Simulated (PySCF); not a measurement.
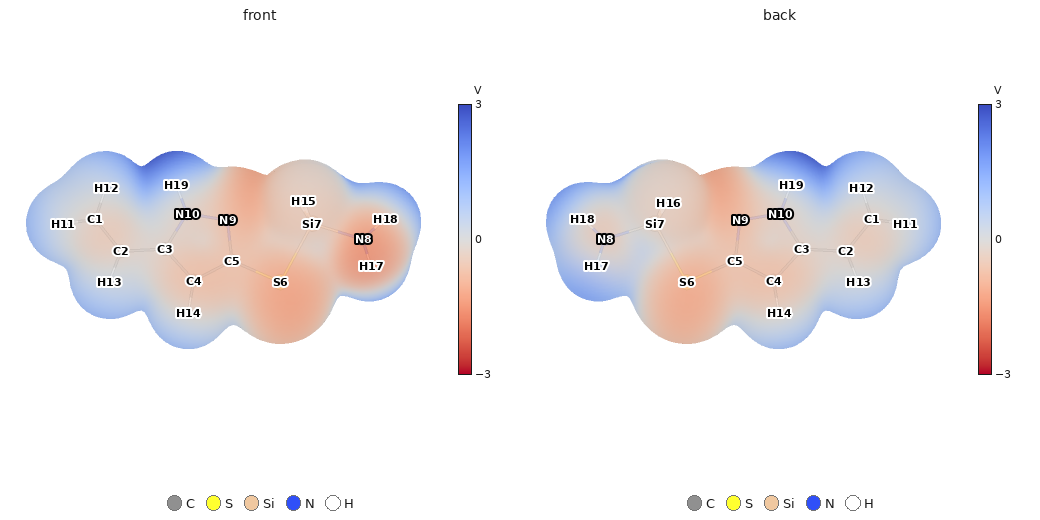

Figure 1: C₅H₉N₃SSi (SMILES C=Cc1cc(S[SiH2]N)n[nH]1). The molecular electrostatic potential painted on the density surface at 0.002 e/bohr³, seen from the front and from behind; the colour scale runs from red (negative) to blue (positive).

Geometry: GFN2-xTB.

These are results of PBE0/pcSseg-1, SCF density, gas phase, non-relativistic (PySCF), not measurements.

```tsv
atom	x (Å)	y (Å)	z (Å)
C	-4.0759	0.3723	-0.3746
C	-3.1528	-0.5814	-0.3031
C	-1.7335	-0.3711	-0.1686
C	-0.7065	-1.3012	-0.1359
C	0.4654	-0.5417	0.0044
S	2.1042	-1.0816	0.1077
Si	2.9329	0.9121	0.3007
N	4.5895	0.5502	0.5694
N	0.1872	0.7539	0.0565
N	-1.1421	0.8439	-0.0499
H	-5.1193	0.1326	-0.4771
H	-3.8342	1.4216	-0.3386
H	-3.4432	-1.6219	-0.3505
H	-0.7776	-2.3660	-0.2024
H	2.4083	1.5303	1.5057
H	2.6050	1.6190	-0.9338
H	5.0073	-0.2729	0.1670
H	5.2605	1.2945	0.6447
H	-1.5850	1.7470	-0.0292
```

**Describe the electrostatic potential map.**

The most negative region (about −1.5 V, or −35 kcal/mol for a unit charge) lies over N8, the most positive (about +2.5 V, or +58 kcal/mol for a unit charge) over H19. N8 is a likely acceptor of a hydrogen bond.

Time and hardware: the PBE0/pcSseg-1 NMR shielding run behind this (19 atoms in its input) took 2.6 min on one thread of Intel Xeon at 2.5 GHz, with a peak memory of 1 GiB. The host was shared with other jobs, which can slow a run.
